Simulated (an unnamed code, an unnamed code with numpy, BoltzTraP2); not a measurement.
# AlGaAs2 (invented, started as CuAu-ordered zincblende): electron mobility, acoustic against temperature, fitted and tested on a withheld row

System: AlGaAs2 (invented, started as CuAu-ordered zincblende), 1 Al, 1 Ga and 2 As in the cell, space group P-4m2. Cell as run: a = 4.010, b = 4.010, c = 5.662 Å, angles 90.0, 90.0, 90.0°, 4 atoms. From the study “What limits the mobility in AlGaAs2 (invented, started as CuAu-ordered zincblende)”.

Method: DFT PBEsol, scalar-relativistic, plane waves, PAW (unnamed code). Settings shared by all rows: cutoff 420 eV. The relaxation-time mobilities include in-scattering, computed again from the inputs after a first pass without it. The continuum model cannot tell whether a carrier traps itself on a few atoms, as holes do in many halides and oxides. Two models stand side by side: the polaron model dresses the carrier and counts polar modes alone, while the relaxation-time model keeps the bare mass and adds acoustic and impurity scattering, so their mobilities need not agree. Hellwarth's formula also reads low where kT is well under the phonon energy, by about 3kT/2ħω. These are closed-form models on parabolic, isotropic bands, good for trends.

Models at n = N_ionised = 1e16 cm^-3; no intervalley or optical deformation scattering.

The table, with one value held back:

| temperature (K) | electron mobility, acoustic (cm²/Vs) |
| --- | --- |
| 100 | 594000 |
| 150 | 325000 |
| 200 | ? |
| 300 | 116000 |
| 400 | 75100 |
| 500 | 53800 |
| 700 | 32500 |

Q: Fit the rows given and predict the electron mobility, acoustic at temperature = 200 K.

**Law.** Phonon-limited mobilities often follow a power of the temperature over a limited range, a straight line of ln μ against ln T. Only rows from 200 K up are used. In symbols, ln μ = c0 + c1 ln T, with electron mobility, acoustic in cm²/Vs.

**Fit.** Least squares on 4 rows: the means are 6.11525 for ln T and 11.0425 for ln μ; the sums about the means are Sxx = 0.384441 and Sxy = -0.577068. So c1 = Sxy/Sxx = -1.5011 and c0 = 11.0425 − c1 × 6.11525 = 20.222.

| temperature (K) | ln T | ln μ | computed | fit | computed − fit |
| --- | --- | --- | --- | --- | --- |
| 300 | 5.7038 | 11.6613 | 116000 | 115847.0 | 153.0 |
| 400 | 5.9915 | 11.2266 | 75100 | 75219.0 | -119.0 |
| 500 | 6.2146 | 10.8930 | 53800 | 53812.7 | -12.7 |
| 700 | 6.5511 | 10.3890 | 32500 | 32472.3 | 27.7 |

The exponent is c1 = -1.5, so μ goes as T^-1.5 over this range. This recovers the T^(−3/2) law that the deformation-potential formula has built in.

**Prediction.** At temperature = 200 K, ln T = 5.2983, the fit gives ln μ = 12.2687, so the law predicts 212930.7 cm²/Vs. The computed value is 212000 cm²/Vs, 930.7 below the prediction (0.4 % of it). The row lies beyond the fitted rows, so this is an extrapolation.

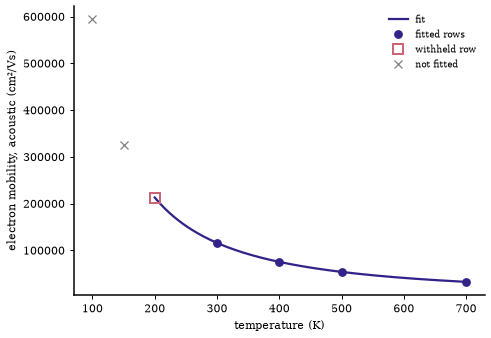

The rows, the fitted law and the withheld row.

Measured cost of this study's runs, whether or not they are used above (AlGaAs2, 4 atoms), all on 2 threads of AMD EPYC 9R45 (Zen 5), shared host:

| program | run | level | k-mesh | cutoff | dense mesh | runs | wall time |
| --- | --- | --- | --- | --- | --- | --- | --- |
| unnamed code | SCF | PBEsol | 4×4×4 | 420 eV | – | 1 | 0.84 s |
| unnamed code | cell relaxation | PBEsol | 8×8×6 | 420 eV | – | 2 | 7.1 to 10 s each |
| unnamed code | SCF, dense-mesh levels and bands, from a saved state | PBEsol | 8×8×6 | 420 eV | 14×14×10 | 1 | 9.7 s |
| unnamed code | SCF and states at listed k-points, from a saved state | PBEsol | 8×8×6 | 420 eV | – | 1 | 8.9 s |
| BoltzTraP2 | BoltzTraP2 interpolation and integration | PBEsol | – | – | 14×14×10 | 1 | 3.1 s |
| unnamed code | relaxation of atoms and states at listed k-points | PBEsol | 6×6×4 | 420 eV | – | 6 | 2.8 to 5.9 s each |
| unnamed code | SCF | PBEsol, spin-orbit | 6×6×4 | 420 eV | – | 1 | 10 s |
| unnamed code | DFPT phonons | PBEsol | 8×8×6 | 420 eV | – | 1 | 1.8 min |

[Hosts, paths, dates, database ids (printed as entryN), source tags and the programs' standing remarks are cut or masked in the printed files.]
